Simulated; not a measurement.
# Calculations on C₂H₄FNSi

## 1. Relaxation

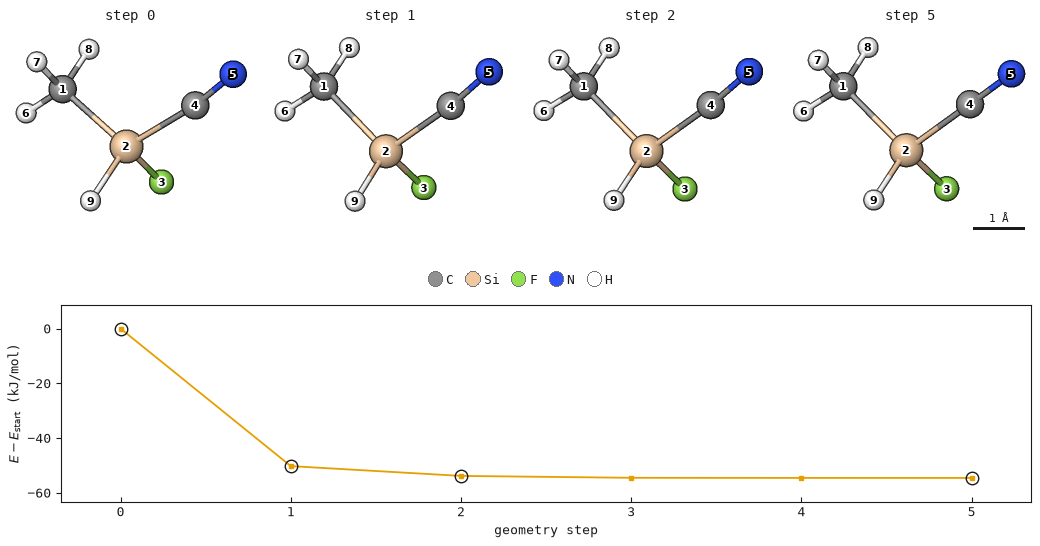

Frames of a relaxation of C2H4FNSi, marked on the history of the run. Style: ball-and-stick. Shown at a tilt.

The run was meant to prepare an end point of a later path (torsion) calculation, from a guessed geometry; whether the relaxed structure still is that end point isn't judged here.

Method: RKS revPBE-D4/STO-3G. Set-up: no spin polarisation; force threshold 0.015 eV/Å; at most 40 steps.

> Describe the path.

The largest move after the best rigid fit is that of F3, 0.17 Å. Largest moves by element: F 0.17 Å, C 0.11 Å, Si 0.08 Å, H 0.07 Å, N 0.03 Å. Some distances before and after: C1–H6 1.025 → 1.105 Å, Si2–F3 1.587 → 1.652 Å, Si2–H9 1.533 → 1.467 Å, C1–Si2 1.840 → 1.886 Å. Among the angles between lasting bonds that change: C1–Si2–C4 116.1° → 108.0°, Si2–C4–N5 172.7° → 179.4°, C1–Si2–F3 105.3° → 111.7°. After 5 geometry steps the energy has fallen by 54.6 kJ/mol. The largest force component goes from 5.4 to 0.012 eV/Å. From step 0 to 1: F3 moves most (0.13 Å), energy −50.2 kJ/mol. From step 1 to 2: F3 moves most (0.04 Å), energy −3.58 kJ/mol. From step 2 to 5: N5 moves most (0.06 Å), energy −0.74 kJ/mol.

```
step  E − E(0), kJ/mol  largest force component, eV/Å
   0              0.00                         5.4460
   1            -50.23                         1.1036
   2            -53.81                         0.3896
   3            -54.50                         0.0422
   4            -54.55                         0.0222
   5            -54.55                         0.0119
```

Limits of the set-up: STO-3G is a minimal basis, so the numbers are rough.

## 2. Relaxation

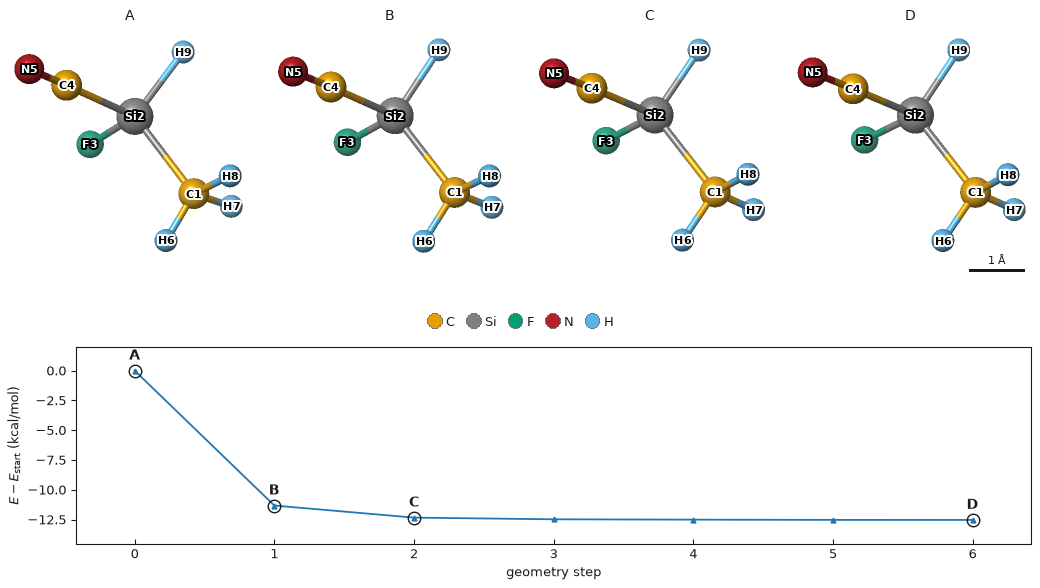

Frames of a relaxation of C₂H₄FNSi, marked on the history of the run. The picture is a ball-and-stick view, seen from a free direction.

The run was meant to prepare an end point of a later path (torsion) calculation, from a guessed geometry; whether the relaxed structure still is that end point isn't judged here.

Computed with RKS revPBE-D4/STO-3G.

The input:
```yaml
crystal:
  periodic: [false, false, false]
  atoms:
    - { symbol: C, position_ang: [-0.6766, -1.0723, -0.1173] }
    - { symbol: Si, position_ang: [0.6138, 0.1642, 0.3223] }
    - { symbol: F, position_ang: [0.64648, 0.18862, 1.90836] }
    - { symbol: C, position_ang: [2.35732, -0.21277, -0.27057] }
    - { symbol: "N", position_ang: [3.37637, -0.52926, -0.74539] }
    - { symbol: H, position_ang: [-0.4968, -2.0155, 0.2401] }
    - { symbol: H, position_ang: [-1.658, -0.7209, 0.3034] }
    - { symbol: H, position_ang: [-0.8086, -1.0743, -1.2213] }
    - { symbol: H, position_ang: [0.17528, 1.54406, -0.18014] }
basis:
  gaussian: { orbitals: STO-3G }
hamiltonian:
  xc: revpbe
  dispersion: d4
relax:
  f_tol: 0.015
  max_steps: 40
```

Command:
```bash
dft run input.yaml --threads 1 --pin off --max-ram 2048MiB --backend cpu --events-out ev --progress --plain --runs-dir out
```

Describe the path.

Answer. The energy falls by 12.5 kcal/mol in 6 geometry steps. Largest force component: 5.4 eV/Å at the start, 0.011 eV/Å at the end. The largest move after the best rigid fit is that of F3, 0.19 Å. Largest moves by element: F 0.19 Å, C 0.14 Å, H 0.11 Å, Si 0.11 Å, N 0.09 Å. Near-neighbour distances that change, for instance: C1–H6 1.025 → 1.104 Å, Si2–F3 1.587 → 1.653 Å, Si2–H9 1.533 → 1.467 Å, C1–Si2 1.840 → 1.886 Å. Bond angles that change, for instance: C1–Si2–C4 116.1° → 108.0°, Si2–C4–N5 172.7° → 179.4°, C1–Si2–F3 105.3° → 111.7°. The run took 15 s on 1 thread of Intel(R) Xeon(R) Processor @ 2.70GHz, on a shared host, peak memory 0.15 GiB. From step 0 to 1: F3 moves most (0.13 Å), energy −11.3 kcal/mol. From step 1 to 2: H7 moves most (0.06 Å), energy −1.01 kcal/mol. From step 2 to 6: N5 moves most (0.04 Å), energy −0.19 kcal/mol.

Limits of the set-up: STO-3G is a minimal basis, so the numbers are rough.

## 3. Path

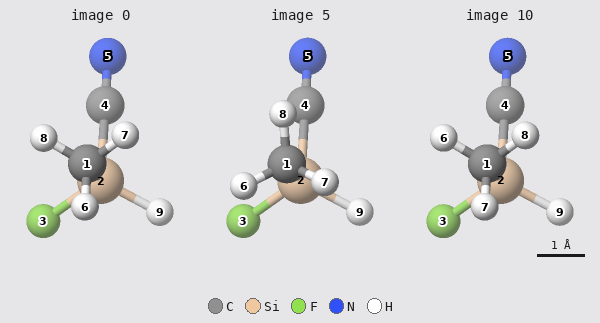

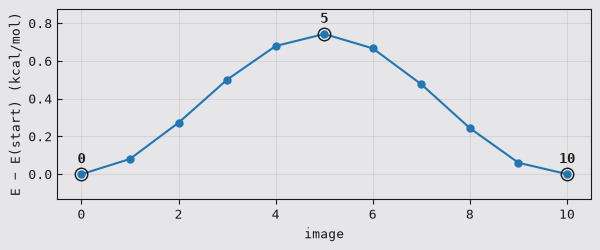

NEB run on C2H4FNSi. Images are numbered from 0 (start) to 10 (end). The picture is a ball-and-stick view, seen from a free direction.

Theory: RKS revPBE-D4/STO-3G.

The input:
```yaml
crystal:
  periodic: [false, false, false]
  atoms:
    - { symbol: C, position_ang: [-0.726958, -1.028324, -0.137599] }
    - { symbol: Si, position_ang: [0.681621, 0.127432, 0.349263] }
    - { symbol: F, position_ang: [2.11941, -0.349867, -0.310507] }
    - { symbol: C, position_ang: [0.277397, 1.830942, -0.295503] }
    - { symbol: "N", position_ang: [0.012856, 2.931656, -0.7259] }
    - { symbol: H, position_ang: [-0.54846, -2.051609, 0.239324] }
    - { symbol: H, position_ang: [-1.679778, -0.668695, 0.290887] }
    - { symbol: H, position_ang: [-0.845321, -1.081891, -1.234348] }
    - { symbol: H, position_ang: [0.797732, 0.244155, 1.807282] }
basis:
  gaussian: { orbitals: STO-3G }
hamiltonian:
  xc: revpbe
  dispersion: d4
neb:
  order_check: false
  images: 9
  f_tol: 0.05
  max_iterations: 60
  initial_path: idpp
  final_atoms:
    - { symbol: C, position_ang: [-0.73267813, -1.02615754, -0.12792981] }
    - { symbol: Si, position_ang: [0.60998682, 0.16732566, 0.44676633] }
    - { symbol: F, position_ang: [2.12322909, -0.42380901, 0.14420656] }
    - { symbol: C, position_ang: [0.40560908, 1.7642531, -0.49666748] }
    - { symbol: "N", position_ang: [0.27230352, 2.79417685, -1.1198108] }
    - { symbol: H, position_ang: [-0.65313202, -1.23366913, -1.20960985] }
    - { symbol: H, position_ang: [-0.66566829, -1.9873988, 0.41273857] }
    - { symbol: H, position_ang: [-1.73200369, -0.59590354, 0.06413604] }
    - { symbol: H, position_ang: [0.46085261, 0.49498143, 1.86906944] }
```

Run as
```bash
dft run input.yaml --threads 1 --pin off --max-ram 2048MiB --backend cpu --events-out ev --progress --plain --runs-dir out
```

> Describe the mechanism and the energy profile.

The two ends have the same energy, and the highest point, image 5, lies 0.74 kcal/mol above the start. The motion is a rotation about the C1–Si2 bond by about 120°. No bond forms or breaks between the ends. The band converged in 4 iterations, with a climbing image at the top. At the top, the vibrational analysis gives one imaginary mode (116i cm⁻¹), as a transition state must have.

Limits of the set-up: STO-3G is a minimal basis, so the numbers are rough.
